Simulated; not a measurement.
CH$_{6}$BClO: several calculations on one system

Part 1: Relaxation

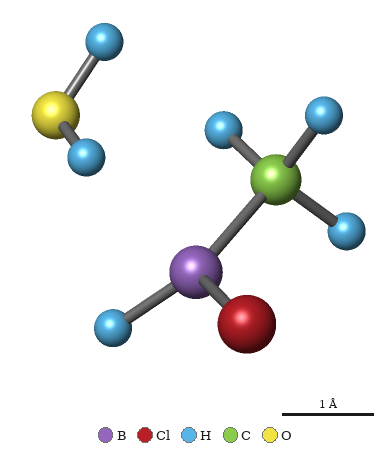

CH₆BClO, before the relaxation. The picture is a ball-and-stick view, seen from a free direction.

The run was meant to prepare an end point of a later path (reaction) calculation, from a guessed geometry; whether the relaxed structure still is that end point isn't judged here.

Method: RKS B3LYP-D4/6-31G*.

Input
```yaml
crystal:
  periodic: [false, false, false]
  atoms:
    - { symbol: B, position_ang: [-0.104262, 0.28596, 0.086956] }
    - { symbol: Cl, position_ang: [-0.250747, 0.443965, 1.914006] }
    - { symbol: H, position_ang: [0.986253, 0.499273, -0.334763] }
    - { symbol: C, position_ang: [-1.401263, 0.152769, -0.76079] }
    - { symbol: H, position_ang: [-2.206041, -0.391172, -0.248773] }
    - { symbol: H, position_ang: [-1.78694, 1.169457, -0.949846] }
    - { symbol: H, position_ang: [-1.208202, -0.301817, -1.740047] }
    - { symbol: O, position_ang: [0.350631, -2.255482, 0.392327] }
    - { symbol: H, position_ang: [-0.525811, -2.636651, 0.228092] }
    - { symbol: H, position_ang: [0.321282, -1.995903, 1.342838] }
basis:
  gaussian: { orbitals: "6-31G*" }
hamiltonian:
  xc: b3lyp
  dispersion: d4
relax:
  f_tol: 0.03
  max_steps: 50
```

Run as
```bash
dft run input.yaml --threads 1 --pin off --max-ram 2048MiB --backend cpu --events-out ev --progress --plain --runs-dir out
```

What does the optimiser find from here?

Answer. The atom that moves furthest after the best rigid fit is H10 (0.66 Å). Largest moves by element: H 0.66 Å, O 0.52 Å, B 0.41 Å, Cl 0.24 Å, C 0.09 Å. Some distances before and after: B1–O8 2.600 → 1.716 Å, B1–Cl2 1.840 → 1.878 Å, B1–C4 1.555 → 1.583 Å, O8–H10 0.986 → 0.976 Å. Among the angles between lasting bonds that change: H3–B1–C4 126.0° → 120.2°, Cl2–B1–C4 118.8° → 114.9°, Cl2–B1–H3 114.2° → 111.4°. The energy falls by 7.48 kcal/mol in 10 geometry steps. The largest force component goes from 0.7 to 0.03 eV/Å. Cost: 24 s on 1 thread of Intel(R) Xeon(R) 6975P-C (Granite Rapids), on a shared host, peak memory 0.17 GiB.

Final geometry:

```xyz
10

B    -0.1272   -0.1133    0.1676
Cl   -0.4365    0.3066    1.9719
H     0.9535    0.2580   -0.1888
C    -1.3824    0.0625   -0.7816
H    -2.2948   -0.4145   -0.3957
H    -1.6112    1.1301   -0.8852
H    -1.1915   -0.3265   -1.7900
O     0.1257   -1.8079    0.2557
H    -0.6839   -2.1864    0.6508
H     0.8233   -1.9384    0.9253
```

After the run, drawn alike:

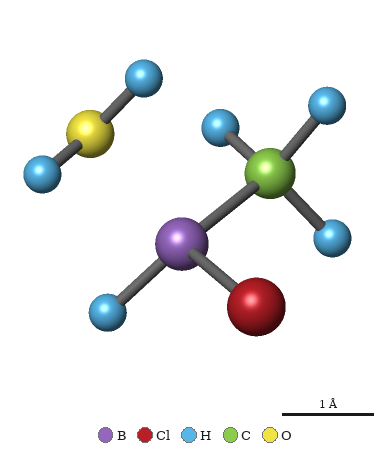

Limits of the set-up: the start holds two separate molecules, 2.6 Å apart at their closest, whose relative position is a soft coordinate.

Part 2: Relaxation

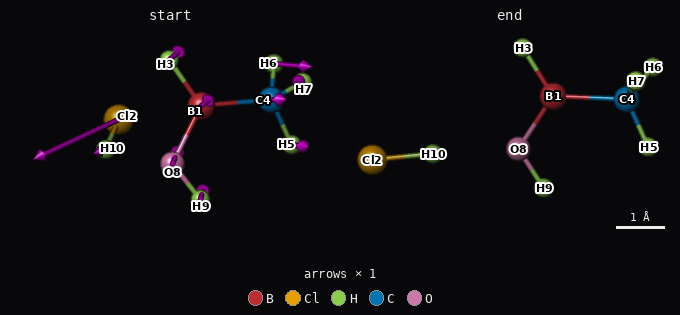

The structure of CH$_{6}$BClO before (left) and after (right) a relaxation, at one scale. The purple arrows give the displacements, at their true length.

The picture is a ball-and-stick view, seen from a free direction.

The run was meant to prepare an end point of a later path (reaction) calculation, from a guessed geometry; whether the relaxed structure still is that end point isn't judged here.

Computed with RKS B3LYP-D4/6-31G* in the program. Settings: no spin polarisation; force threshold 0.03 eV/Å; at most 50 steps.

Describe what moved and what it gained.

Answer. Cl2 moves most after the best rigid fit: 2.19 Å. Largest moves by element: Cl 2.19 Å, O 1.20 Å, H 1.02 Å, B 0.57 Å, C 0.52 Å. Some distances before and after: Cl2–H10 1.334 → 1.308 Å, B1–O8 1.389 → 1.370 Å. Among the angles between lasting bonds that change: B1–O8–H9 111.5° → 113.6°. The energy falls by 4.88 kcal/mol in 21 accepted moves (22 points after the start). Largest force component: 0.82 eV/Å at the start, 0.0076 eV/Å at the end. The line search rejected the trial step at point 2 of the run, counted from 0.

Limits of the set-up: the start holds two separate molecules, 2.2 Å apart at their closest, whose relative position is a soft coordinate.

Part 3: Path

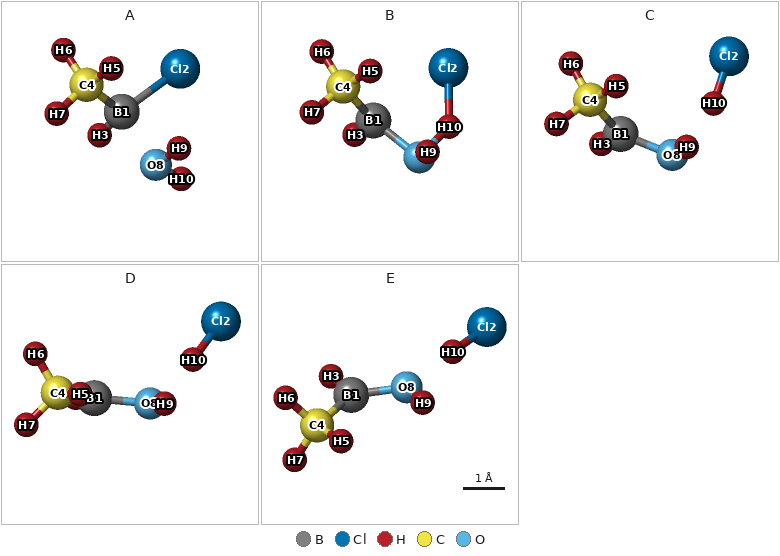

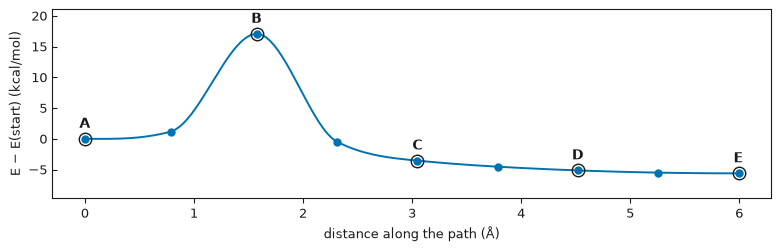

A nudged-elastic-band calculation for CH6BClO. Images are numbered from 0 (start) to 8 (end). Frames A to E are images 0, 2, 4, 6, 8. The picture is a ball-and-stick view, seen from a free direction.

Computed with an electronic-structure code, RKS B3LYP-D4/6-31G*. Settings: 7 movable images; climbing image; force threshold 0.05 eV/Å; iteration limit 60; starting path through a guess of the saddle point.

What happens along the path, and what is the barrier?

Answer. The highest point, image 2, lies 17.1 kcal/mol above the start and 22.7 kcal/mol above the end; the end is at −5.6 kcal/mol relative to the start. Breaking: B1–Cl2 (1.88 → 2.41 at the top → 4.16 Å), O8–H10 (0.98 → 1.20 at the top → 1.84 Å). Forming: B1–O8 (1.72 → 1.51 at the top → 1.37 Å), Cl2–H10 (2.78 → 1.61 at the top → 1.31 Å). The band converged in 22 iterations, with a climbing image at the top. At the top, the vibrational analysis gives one imaginary mode (1023i cm⁻¹), as a transition state must have.
